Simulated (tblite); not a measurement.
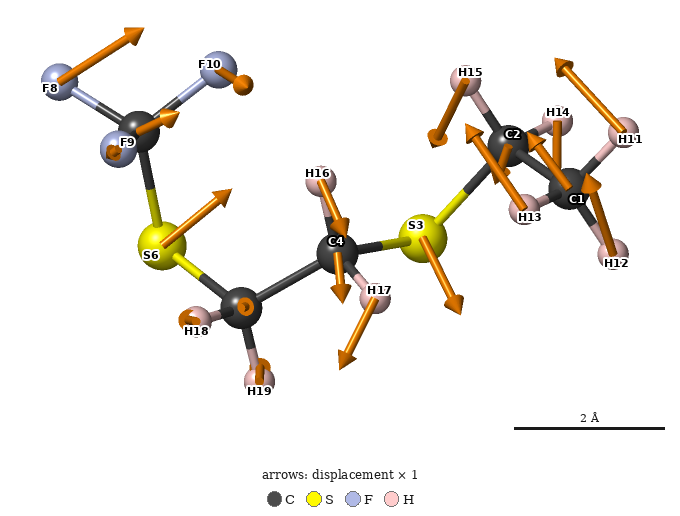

This is a relaxation of C5H9F3S2. The starting structure is drawn; orange arrows show the displacements, at their true length. The two geometries are superimposed by the best rigid fit.

Style: ball-and-stick. Shown at a tilt.

Computed with tblite, GFN2-xTB geometry optimisation, gas phase. 

> What happened in the run?

An H atom moves most after the best rigid fit: 1.57 Å. Largest moves by element: H 1.57 Å, F 1.53 Å, S 1.36 Å, C 0.97 Å. Near-neighbour distances that change, for instance: C–F 1.361 → 1.326 Å, C–S 1.791 → 1.823 Å, C–C 1.541 → 1.518 Å, C–F 1.351 → 1.336 Å. Among the angles between lasting bonds that change: S–C–H 107.4° → 103.7°, C–S–C 99.1° → 102.5°, H–C–H 105.9° → 109.1°. Groups turn about C–S by about 75°. Over 211 geometry steps the energy falls by 4.47 kcal/mol.

Run time: the GFN2-xTB geometry optimisation behind this (19 atoms in its input) took 2 s of wall time on one thread of Arm Neoverse V1, with a peak memory of 0.18 GiB. The host was shared with other jobs, which can slow a run.
